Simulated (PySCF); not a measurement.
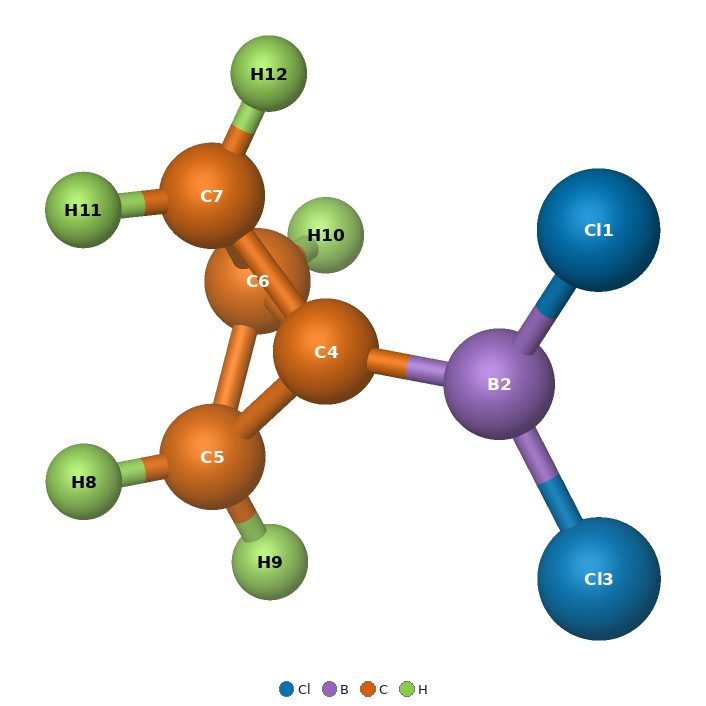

The geometry was computed by an optimisation with GFN2-xTB. No frequency run is at hand to confirm it as a minimum. Method: B3LYP/pcJ-1 indirect spin-spin coupling, non-relativistic, gas phase (PySCF 2.14.0). Isotopes: 11B, 13C, 1H.

Give the spin–spin coupling constants of these pairs, with the number of bonds between them: B2/C4, B2/C5, B2/C7, B2/C6, B2/H8, B2/H12, B2/H9, B2/H10, B2/H11.

| pair | bonds apart | J (Hz) |
| --- | --- | --- |
| B2, C4 | 1 | 121.0 |
| B2, C5 | 2 | 2.1 |
| B2, C7 | 2 | 2.1 |
| B2, C6 | 2 | −2.3 |
| B2, H8 | 3 | 1.0 |
| B2, H12 | 3 | 1.7 |
| B2, H9 | 3 | 1.7 |
| B2, H10 | 3 | 5.6 |
| B2, H11 | 3 | 1.0 |

The geometry is semi-empirical. Around B such bond lengths and angles can be off by a tenth of an ångström or more and by several degrees, and values that hang on the shape move with them.

Cost: the B3LYP/pcJ-1 indirect spin-spin coupling run behind this (12 atoms in its input) took 2.1 min of wall time on one thread of Intel Xeon at 2.5 GHz, with a peak memory of 0.93 GiB. The host was shared with other jobs.
